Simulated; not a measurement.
## GeH2O2: geometry relaxation

System: GeH2O2.
Method: RKS wB97X-V/def2-SVP.

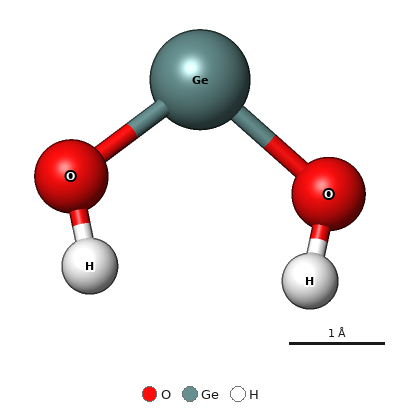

**Figure 1.** The starting structure (ball-and-stick view, seen at a tilt). Sticks mark near contacts. Bond lengths as drawn: Ge–O 1.82 Å and H–O 0.98 Å.

The input:
```yaml
crystal:
  periodic: [false, false, false]
  atoms:
    - { symbol: O, position_ang: [-1.358352, -0.100567, -0.384963] }
    - { symbol: Ge, position_ang: [-0.321302, -0.907569, 0.868089] }
    - { symbol: O, position_ang: [1.299252, -0.142748, 0.576355] }
    - { symbol: H, position_ang: [-0.922609, 0.557758, -0.960641] }
    - { symbol: H, position_ang: [1.352911, 0.519525, -0.140141] }
basis:
  gaussian: { orbitals: def2-SVP }
hamiltonian:
  xc: { name: wB97X-V }
output:
  forces: true
relax:
  f_tol: 0.003
  max_steps: 120
```

Launched with:
```bash
dft run input.yaml --threads 1 --pin off --max-ram 2560MiB --backend cpu --events-out ev --progress --plain --runs-dir out
```

Output:
```
The last accepted step is kept in [file] (removed where the run ends without a failure and the disk answers)
Engine: dft, aarch64-unknown-linux-gnu
Functional definition: wB97X-V
  parameter omega = 0.3/bohr
  parameter cx = 0.167
  parameter cx1 = 0.603
  parameter cx2 = 1.194
  parameter css0 = 0.556
  parameter css1 = -0.257
  parameter cos0 = 1.219
  parameter cos1 = -1.850
  parameter b = 6.0
  parameter c = 0.01
  exchange = spin_sum(e_x_unif_sr(omega)*poly(b97_u_x, 1 - cx, cx1, cx2)) + cx*exact_x_sr(omega) + exact_x_lr(omega)
  correlation = spin_sum(e_c_pw_same_spin*poly(b97_u_same, css0, css1))
      + integral(e_c_pw_opposite_spin*poly(b97_u_opposite, cos0, cos1)) + vv10(b, c)
726 factors; integrals over basis functions are off by at most 2.5e-4 eV
184 factors; integrals over basis functions are off by at most 7.6e-7 eV
mean field evaluation 1: about -60621.9695 eV, gradient 6.2e1 eV
mean field evaluation 2: about -60618.9592 eV, gradient 7.6e1 eV
mean field evaluation 4: about -60628.8939 eV, gradient 1.3e0 eV
mean field evaluation 8: about -60628.9021 eV, gradient 2.1e-2 eV
mean field evaluation 16: about -60628.9021 eV, gradient 1.9e-5 eV
mean field -60628.90206127 eV, -2228.0710550058 hartree, gradient 1.9e-5 eV, S^2 0.000000; 0 other end points of the search recorded, 0 dependent functions left out
the calculation of the forces begins
reference -60628.90205992 eV, -2228.0710549562 hartree; 25, 25 occupied and 45, 45 virtual orbitals, 726 factors
relax step   1: F+E_penalty+E_count = -60628.90206127 eV  Δ(F+E_penalty+E_count) = +0.000e0 eV  max|allowed force component| = 7.622e-1 eV/Å  Δτ_max = 0.0000 Å  (27 SCF iters, accepted)
these checks for a lower state are left out or cut short: starts, cluster_reference, orbital_swaps, neighbouring_geometries, increment
726 factors; integrals over basis functions are off by at most 2.3e-4 eV
184 factors; integrals over basis functions are off by at most 7.5e-7 eV
mean field -60628.92508787 eV, -2228.0719012179 hartree, gradient 3.6e-5 eV, S^2 0.000000; 0 other end points of the search recorded, 0 dependent functions left out
the calculation of the forces begins
reference -60628.92508653 eV, -2228.0719011684 hartree; 25, 25 occupied and 45, 45 virtual orbitals, 726 factors
relax step   2: F+E_penalty+E_count = -60628.92508787 eV  Δ(F+E_penalty+E_count) = -2.303e-2 eV  max|allowed force component| = 3.136e-1 eV/Å  Δτ_max = 0.0481 Å  (27 SCF iters, accepted)
these checks for a lower state are left out or cut short: starts, cluster_reference, orbital_swaps, neighbouring_geometries, increment
726 factors; integrals over basis functions are off by at most 2.3e-4 eV
184 factors; integrals over basis functions are off by at most 7.5e-7 eV
mean field -60628.93060144 eV, -2228.0721038377 hartree, gradient 4.0e-5 eV, S^2 0.000000; 0 other end points of the search recorded, 0 dependent functions left out
the calculation of the forces begins
reference -60628.93060009 eV, -2228.0721037881 hartree; 25, 25 occupied and 45, 45 virtual orbitals, 726 factors
relax step   3: F+E_penalty+E_count = -60628.93060144 eV  Δ(F+E_penalty+E_count) = -5.514e-3 eV  max|allowed force component| = 5.385e-2 eV/Å  Δτ_max = 0.0158 Å  (27 SCF iters, accepted)
these checks for a lower state are left out or cut short: starts, cluster_reference, orbital_swaps, neighbouring_geometries, increment
726 factors; integrals over basis functions are off by at most 2.3e-4 eV
184 factors; integrals over basis functions are off by at most 7.5e-7 eV
mean field evaluation 32: about -60628.9312 eV, gradient 2.1e-5 eV
mean field -60628.93118986 eV, -2228.0721254619 hartree, gradient 2.1e-5 eV, S^2 0.000000; 0 other end points of the search recorded, 0 dependent functions left out
the calculation of the forces begins
reference -60628.93118851 eV, -2228.0721254123 hartree; 25, 25 occupied and 45, 45 virtual orbitals, 726 factors
relax step   4: F+E_penalty+E_count = -60628.93118986 eV  Δ(F+E_penalty+E_count) = -5.884e-4 eV  max|allowed force component| = 3.728e-2 eV/Å  Δτ_max = 0.0072 Å  (25 SCF iters, accepted)
these checks for a lower state are left out or cut short: starts, cluster_reference, orbital_swaps, neighbouring_geometries, increment
726 factors; integrals over basis functions are off by at most 2.3e-4 eV
184 factors; integrals over basis functions are off by at most 7.5e-7 eV
mean field -60628.93186335 eV, -2228.0721502121 hartree, gradient 4.2e-5 eV, S^2 0.000000; 0 other end points of the search recorded, 0 dependent functions left out
the calculation of the forces begins
reference -60628.93186200 eV, -2228.0721501623 hartree; 25, 25 occupied and 45, 45 virtual orbitals, 726 factors
relax step   5: F+E_penalty+E_count = -60628.93186335 eV  Δ(F+E_penalty+E_count) = -6.735e-4 eV  max|allowed force component| = 1.777e-2 eV/Å  Δτ_max = 0.0215 Å  (27 SCF iters, accepted)
these checks for a lower state are left out or cut short: starts, cluster_reference, orbital_swaps, neighbouring_geometries, increment
726 factors; integrals over basis functions are off by at most 2.3e-4 eV
184 factors; integrals over basis functions are off by at most 7.5e-7 eV
mean field -60628.93188136 eV, -2228.0721508739 hartree, gradient 1.9e-5 eV, S^2 0.000000; 0 other end points of the search recorded, 0 dependent functions left out
the calculation of the forces begins
reference -60628.93188000 eV, -2228.0721508241 hartree; 25, 25 occupied and 45, 45 virtual orbitals, 726 factors
relax step   6: F+E_penalty+E_count = -60628.93188136 eV  Δ(F+E_penalty+E_count) = -1.801e-5 eV  max|allowed force component| = 2.248e-3 eV/Å  Δτ_max = 0.0013 Å  (25 SCF iters, accepted)
```

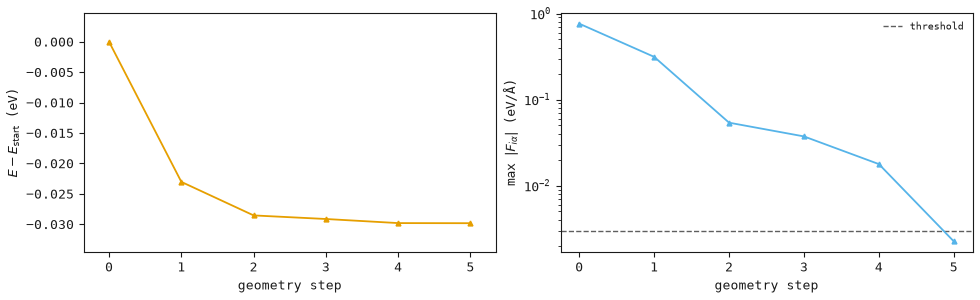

**Figure 2.** Progress of the relaxation, step by step (the first geometry is step 0 here and step 1 in the log).

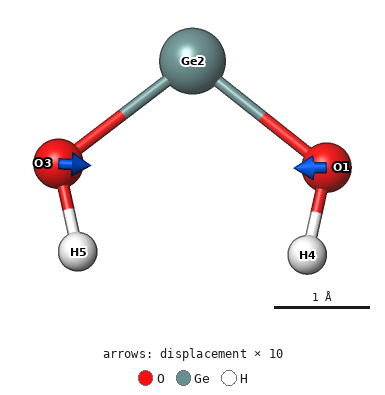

**Figure 3.** The starting structure with the displacements as blue arrows, magnified 10 times (ball-and-stick view, seen at a tilt). The two geometries are laid on each other by the best rigid fit. After 5 geometry steps the energy has fallen by 0.030 eV. The largest force component goes from 0.76 to 0.0022 eV/Å. The largest moves after the best rigid fit, 0.036 Å, are those of O1 and O3. Largest moves by element: O 0.036 Å, H 0.006 Å, Ge 0.004 Å. Among the contacts that change: Ge2–O3 1.816 → 1.787 Å, O1–H4 0.977 → 0.966 Å. Among the angles that change: Ge2–O3–H5 116.9° → 119.2°. (Atoms are counted from 1 in the order of the input.)

```
726 factors; integrals over basis functions are off by at most 2.3e-4 eV
184 factors; integrals over basis functions are off by at most 7.5e-7 eV
mean field -60628.93188136 eV, -2228.0721508739 hartree, gradient 1.9e-5 eV, S^2 0.000000; 1 other end points of the search recorded, 0 dependent functions left out
the calculation of the forces begins
reference -60628.93188000 eV, -2228.0721508241 hartree; 25, 25 occupied and 45, 45 virtual orbitals, 726 factors
Total energy: -60628.93188000 eV, -2228.0721508241 hartree
Atom 0 at    -1.324935    -0.099050    -0.373075 Å, force    -0.000587    -0.002019     0.002248 eV/Å
Atom 1 at    -0.320087    -0.905162     0.865036 Å, force     0.000450     0.001149    -0.001307 eV/Å
Atom 2 at     1.266729    -0.141339     0.563323 Å, force    -0.000953    -0.001991     0.002084 eV/Å
Atom 3 at    -0.919109     0.554469    -0.957725 Å, force     0.000889     0.001437    -0.001406 eV/Å
Atom 4 at     1.347302     0.517481    -0.138861 Å, force     0.000201     0.001424    -0.001618 eV/Å
Dipole moment:     0.099930     0.269660    -0.264362 e Å
```

Trajectory as extended XYZ (Å, eV, eV/Å), 6 frames, from step=1 to step=6:
```
5
Properties=species:S:1:pos:R:3:forces:R:3 step=1 energy=-60628.90206
O    -1.3584   -0.1006   -0.3850    0.7622   0.1105   0.1468
Ge   -0.3213   -0.9076    0.8681    0.1577   0.4276  -0.4238
O     1.2993   -0.1427    0.5764   -0.6710   0.1354  -0.3785
H    -0.9226    0.5578   -0.9606   -0.2678  -0.3336   0.2727
H     1.3529    0.5195   -0.1401    0.0189  -0.3398   0.3828
5
Properties=species:S:1:pos:R:3:forces:R:3 step=2 energy=-60628.92509
O    -1.3213   -0.0940   -0.3766    0.2226  -0.0636   0.1440
Ge   -0.3244   -0.9172    0.8762    0.1139   0.3136  -0.3057
O     1.2661   -0.1362    0.5581   -0.2621  -0.0545  -0.0323
H    -0.8777    0.5547   -0.9442   -0.0988  -0.0963   0.0743
H     1.3072    0.5192   -0.1549    0.0244  -0.0992   0.1197
5
Properties=species:S:1:pos:R:3:forces:R:3 step=3 energy=-60628.93060
O    -1.3222   -0.0972   -0.3748    0.0344  -0.0242   0.0408
Ge   -0.3205   -0.9057    0.8660   -0.0120  -0.0329   0.0303
O     1.2655   -0.1393    0.5602   -0.0520  -0.0234   0.0102
H    -0.8929    0.5523   -0.9460   -0.0223   0.0406  -0.0538
H     1.3199    0.5163   -0.1467    0.0519   0.0398  -0.0275
5
Properties=species:S:1:pos:R:3:forces:R:3 step=4 energy=-60628.93119
O    -1.3229   -0.0974   -0.3737    0.0300  -0.0008   0.0097
Ge   -0.3203   -0.9059    0.8654   -0.0126  -0.0320   0.0324
O     1.2654   -0.1396    0.5614   -0.0283  -0.0001  -0.0111
H    -0.8992    0.5528   -0.9493   -0.0264   0.0169  -0.0269
H     1.3268    0.5166   -0.1451    0.0373   0.0159  -0.0041
5
Properties=species:S:1:pos:R:3:forces:R:3 step=5 energy=-60628.93186
O    -1.3247   -0.1001   -0.3738    0.0056   0.0178  -0.0103
Ge   -0.3204   -0.9043    0.8658   -0.0002  -0.0063   0.0002
O     1.2669   -0.1424    0.5626    0.0029   0.0176  -0.0110
H    -0.9190    0.5551   -0.9573   -0.0077  -0.0145   0.0094
H     1.3470    0.5181   -0.1386   -0.0006  -0.0145   0.0117
5
Properties=species:S:1:pos:R:3:forces:R:3 step=6 energy=-60628.93188
O    -1.3249   -0.0990   -0.3731   -0.0006  -0.0020   0.0022
Ge   -0.3201   -0.9052    0.8650    0.0004   0.0011  -0.0013
O     1.2667   -0.1413    0.5633   -0.0010  -0.0020   0.0021
H    -0.9191    0.5545   -0.9577    0.0009   0.0014  -0.0014
H     1.3473    0.5175   -0.1389    0.0002   0.0014  -0.0016
```

Results in brief:

```tsv
quantity	value
outcome	converged
total energy	−60628.9319 eV
mean-field energy	−60628.9319 eV
largest force (length of the vector) at the end	0.003 eV/Å
hardware	1 thread of Arm Neoverse V1, 24 GiB of memory available, shared host
wall time	40 s
peak memory	0.18 GiB
```
